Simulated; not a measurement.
# Atomic calculation for Be²⁺

System: the Be²⁺ ion in the configuration 1s1.75 2p0.25 (open shells shared over both j by 2j + 1).
Method: Dirac Kohn-Sham, PBEsol, spin-unpolarised, spherical densities, point nucleus (the in-house radial solver).

**The input**
```
Z 4
configuration 1s1.75 2p0.25 2s0 3p0
relativity Dirac
functional pbe_sol,pbe_sol
spin unpolarised
j_filling average
nucleus point
c 137.035999084
```

Energies in input and log are in hartree, lengths in bohr.

The run was one of a batch that the task file lists, launched with:
```bash
python <driver script> task.json out
```

**The program's output**
```
1s1/2   1   1.7500          -5.14744357
2p1/2   1   0.0833          -0.72861579
2p3/2   1   0.1667          -0.72850062
2s1/2   1   0.0000          -0.86386550
3p1/2   1   0.0000          -0.28829437
3p3/2   1   0.0000          -0.28826043
Etot -12.462125923496314
Ekin 12.420082807461144
Encl -26.789206733119865
Eh 3.827862612002227
Exc -1.920864609839819
err 1.5796838616595488e-10
it 13
```

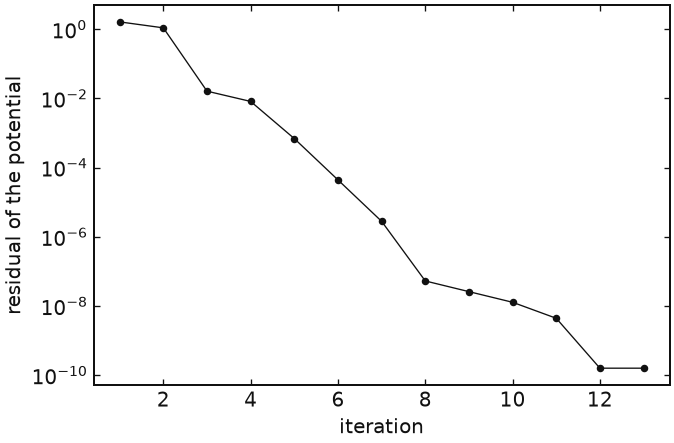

*Convergence: residual of the potential against the iteration.*

The residual falls almost steadily, with no more than small rises or pauses. It goes from 1.6 to 1.6×10⁻¹⁰ in 13 steps.

**Orbitals**

| orbital | occupation | energy (eV) | ⟨r⟩ (bohr) | outer maximum (bohr) |
| --- | --- | --- | --- | --- |
| 1s | 1.75 | −140.069 | 0.4101 | 0.263 |
| 2s | 0 | −23.507 | 2.003 | 1.68 |
| 2p1/2 | 0.083 | −19.827 | 1.908 | 1.50 |
| 2p3/2 | 0.167 | −19.824 | 1.908 | 1.50 |

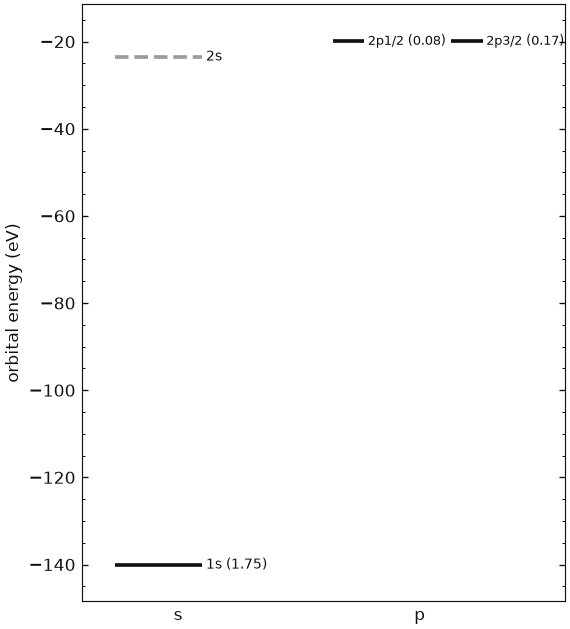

*The outer levels are drawn by angular momentum (occupations in brackets, the lower j at the left of each column, empty levels dashed).*

The highest occupied level is 2p3/2 at −19.8 eV. From the top down the occupied levels run 2p3/2 (−19.8 eV), 2p1/2 (−19.8 eV), 1s (−140.1 eV). The lowest empty level drawn is 2s at −23.5 eV, below the highest occupied one, so this filling isn't the aufbau one. Spin-orbit splittings: 2p 0.00313 eV. The order isn't aufbau: the empty 2s level lies under the highest occupied one.

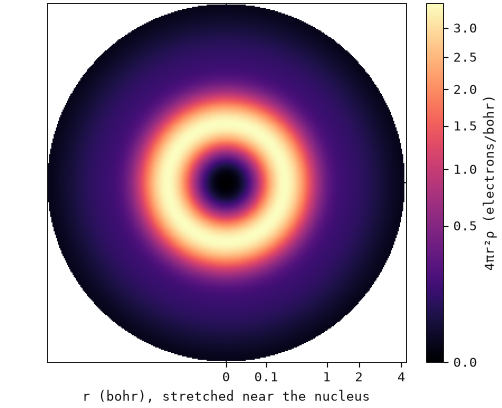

*The radial density 4πr²ρ as a disc about the nucleus, with the radius drawn as r to the power 0.4.*

There is one bright ring, at r = 0.263 bohr. The configuration has 2 principal shells, so not every shell has a maximum of its own.

**Results in brief**

| quantity | value |
| --- | --- |
| outcome | converged |
| total energy | −12.462126 hartree |
| kinetic energy | 12.420083 hartree |
| electron–nucleus energy | −26.789207 hartree |
| Hartree energy | 3.827863 hartree |
| exchange–correlation energy | −1.920865 hartree |
| radius at density 0.001 e/bohr³ | 2.44 bohr |
| SCF iterations | 13 |
| hardware | 1 thread of Arm Neoverse N1, 77 GiB of memory available, shared host |

The run behind this needed 0.06 s on one thread of Arm Neoverse N1. The machine was shared with other jobs.
